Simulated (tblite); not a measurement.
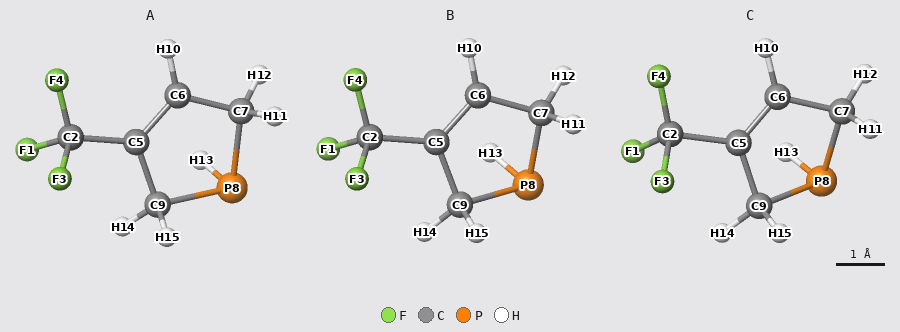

3 geometries from one relaxation of C₅H₆F₃P, in shuffled order. The picture is a ball-and-stick view, seen at a tilt.

These are results of GFN2-xTB geometry optimisation, gas phase in tblite 0.8.0, not measurements. 

Question: Put them in the order of the run, from the start to the converged end.

Answer: C, B, A. They are steps 0, 18, 56, at +80.2 kJ/mol, +2.87 kJ/mol relative to the last. Over 56 geometry steps the energy falls by 80.2 kJ/mol. H13 moves most after the best rigid fit: 0.38 Å. Largest moves by element: H 0.38 Å, P 0.30 Å, F 0.23 Å, C 0.13 Å. Some distances before and after: C2–F3 1.411 → 1.347 Å, P8–H13 1.464 → 1.405 Å, C5–C6 1.283 → 1.326 Å, C2–C5 1.532 → 1.494 Å. Bond angles that change, for instance: C9–P8–H13 103.6° → 93.6°, C7–P8–H13 103.4° → 93.5°, F1–C2–F4 115.7° → 106.5°.

The GFN2-xTB geometry optimisation behind this (15 atoms in its input) took 0.6 s of wall time on one thread of Intel Xeon Platinum 8259CL, with a peak memory of 0.18 GiB. The host was shared, so the time is rough.
